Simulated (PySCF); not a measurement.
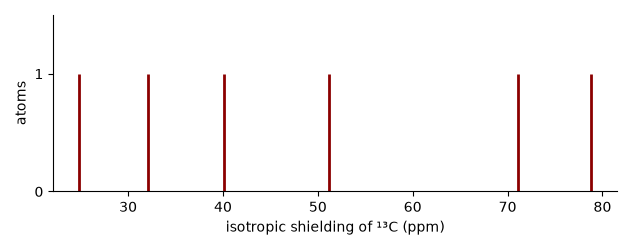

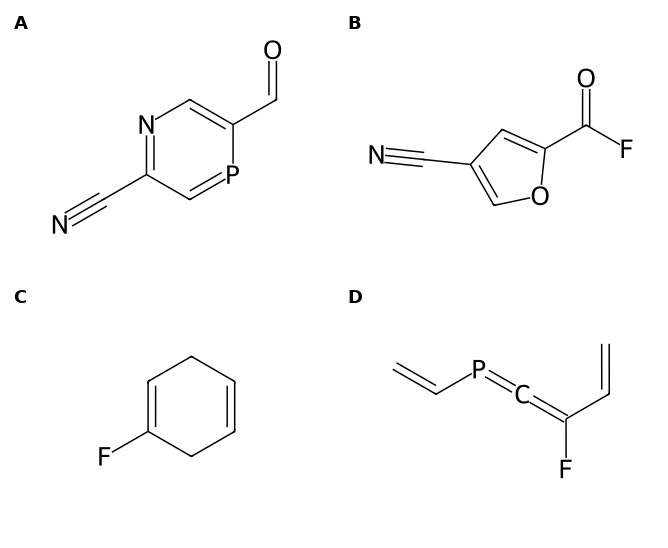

The sticks are computed shieldings of one of the molecules, for one fixed geometry (GFN2-xTB) with near-equal lines merged to their mean. Low shielding means a high chemical shift. Method: GIAO PBE0/pcSseg-1 NMR shielding, non-relativistic, gas phase (PySCF 2.14.0).

Question: Which molecule gives this pattern?

Answer: B, `N#Cc1coc(C(=O)F)c1`. Its 6 C atoms give lines at 24.8, 32.1, 40.1, 51.2, 71.1, 78.8 ppm.

The geometry is semi-empirical. Around P such bond lengths and angles can be off by a tenth of an ångström or more and by several degrees, and values that hang on the shape move with them.

Run times: 4 timed runs behind this (PBE0/pcSseg-1 NMR shielding; inputs of 12 to 14 atoms) took 45 s to 1.7 min of wall time each, on one thread (processor not recorded).
